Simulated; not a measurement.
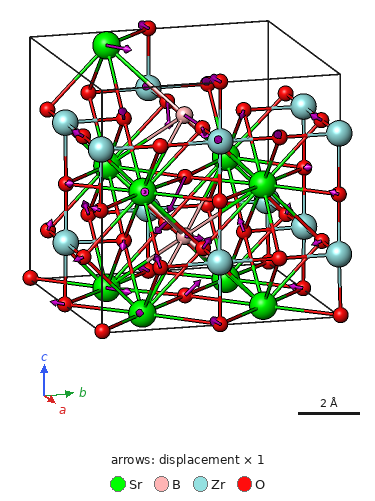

A relaxation of a defect cell of composition Sr$_{8}$B$_{2}$Zr$_{6}$O$_{24}$. The starting structure is drawn; purple arrows show the displacements, at their true length.

A ball-and-stick model of the cell of the calculation (origin shifted), seen slightly off an axis.

Theory: DFT, PBEsol, PAW, plane waves.

Input file:
```yaml
crystal:
  lattice:
    - [8.260000, 0.000000, 0.000000]
    - [0.000000, 8.260000, 0.000000]
    - [0.000000, 0.000000, 8.260000]
  atoms:
    - { symbol: Sr, position: [0.995931, 0.999652, 0.995544] }
    - { symbol: Sr, position: [0.999162, 0.002326, 0.500358] }
    - { symbol: Sr, position: [0.999406, 0.499049, 0.000514] }
    - { symbol: Sr, position: [0.998412, 0.500321, 0.503431] }
    - { symbol: Sr, position: [0.499371, 0.998101, 0.001044] }
    - { symbol: Sr, position: [0.500574, 0.998793, 0.502347] }
    - { symbol: Sr, position: [0.504327, 0.504164, 0.000448] }
    - { symbol: Sr, position: [0.498639, 0.504027, 0.499134] }
    - { symbol: B, position: [0.253025, 0.249769, 0.248727], spin: 0.167 }
    - { symbol: B, position: [0.252024, 0.249291, 0.748028], spin: 0.167 }
    - { symbol: Zr, position: [0.251518, 0.751443, 0.254539] }
    - { symbol: Zr, position: [0.252396, 0.749075, 0.749971] }
    - { symbol: Zr, position: [0.749830, 0.246788, 0.250558] }
    - { symbol: Zr, position: [0.751334, 0.249068, 0.749520] }
    - { symbol: Zr, position: [0.752406, 0.746522, 0.251055] }
    - { symbol: Zr, position: [0.748222, 0.749409, 0.748629] }
    - { symbol: O, position: [0.247532, 0.253726, 0.003194], spin: 0.167 }
    - { symbol: O, position: [0.253636, 0.251716, 0.493151], spin: 0.167 }
    - { symbol: O, position: [0.245001, 0.749865, 0.999299] }
    - { symbol: O, position: [0.251294, 0.752244, 0.497233] }
    - { symbol: O, position: [0.749493, 0.249549, 0.995210] }
    - { symbol: O, position: [0.748184, 0.248183, 0.502300] }
    - { symbol: O, position: [0.749965, 0.754726, 0.999079] }
    - { symbol: O, position: [0.744008, 0.749064, 0.496126] }
    - { symbol: O, position: [0.001637, 0.247523, 0.249207], spin: 0.167 }
    - { symbol: O, position: [0.000738, 0.252847, 0.748915], spin: 0.167 }
    - { symbol: O, position: [0.995554, 0.754358, 0.249076] }
    - { symbol: O, position: [0.003012, 0.749469, 0.748920] }
    - { symbol: O, position: [0.499615, 0.252555, 0.253125], spin: 0.167 }
    - { symbol: O, position: [0.501070, 0.249317, 0.748938], spin: 0.167 }
    - { symbol: O, position: [0.500407, 0.750799, 0.250165] }
    - { symbol: O, position: [0.500548, 0.748786, 0.748441] }
    - { symbol: O, position: [0.249868, 0.995893, 0.246821], spin: 0.167 }
    - { symbol: O, position: [0.248734, 0.995815, 0.750237], spin: 0.167 }
    - { symbol: O, position: [0.250901, 0.499833, 0.250223], spin: 0.167 }
    - { symbol: O, position: [0.245275, 0.500172, 0.750729], spin: 0.167 }
    - { symbol: O, position: [0.750609, 0.997866, 0.245582] }
    - { symbol: O, position: [0.752654, 0.997150, 0.747045] }
    - { symbol: O, position: [0.750577, 0.497255, 0.250146] }
    - { symbol: O, position: [0.749931, 0.499197, 0.749226] }
  symmetry: { detect: false }
kpoints:
  mp_grid: { grid: [1, 1, 1], shift: [0.25, 0.25, 0.25] }
hamiltonian:
  xc: pbesol
magnetization:
  spin_polarized: true
scf:
  occupations: { method: fermi_dirac, width: 0.01 }
relax:
  f_tol: 0.03
  max_steps: 80
  escape_saddle: false
  adjacent_minimum: "off"
output:
  forces: true
  eigenvalues: true
  populations: true
```

Run as
```bash
dft run in.yaml --threads 8 --pin off --max-ram 118750MiB --runs-dir r --events-out ev --progress --plain --backend cuda --devices 0, --max-vram 170GiB
```

Q: Describe the change and its energy.

A: The atom that moves furthest is O18 (1.51 Å along [−1 −1 −3]). Largest moves by element: O 1.51 Å, Sr 1.16 Å, B 0.76 Å, Zr 0.52 Å. The lattice vectors keep their values. Near-neighbour distances that change, for instance: Sr1–O18 5.075 → 3.008 Å, Sr6–O26 5.059 → 3.169 Å, Zr14–O26 2.060 → 3.899 Å, Sr1–O37 2.893 → 4.350 Å. New near contacts form, among them: B10–O26 (2.08 → 1.35 Å), B10–O30 (2.06 → 1.46 Å), B10–O36 (2.07 → 1.38 Å), B9–O17 (2.03 → 1.43 Å). Near contacts open, among them: Sr1–O21 (2.90 → 4.01 Å), Sr1–O23 (2.87 → 3.85 Å), Sr1–O37 (2.89 → 4.35 Å), Sr1–O38 (2.87 → 3.83 Å). Among the angles between lasting bonds that change: Sr1–O25–Zr13 89.2° → 141.5°, O25–Sr1–O34 119.6° → 169.9°, Sr1–O26–Sr4 178.7° → 130.3°. Over 33 geometry steps the energy falls by 13.024 eV per cell of the calculation. Largest force component: 2.8 eV/Å at the start, 0.027 eV/Å at the end. The run took 43 s on 1 × NVIDIA GB200 with 8 threads of Arm Neoverse-V2, peak memory 1.8 GiB.

Limits of the set-up: the periodic images lie only 8.3 Å apart, so the values are limited by the cell's size.
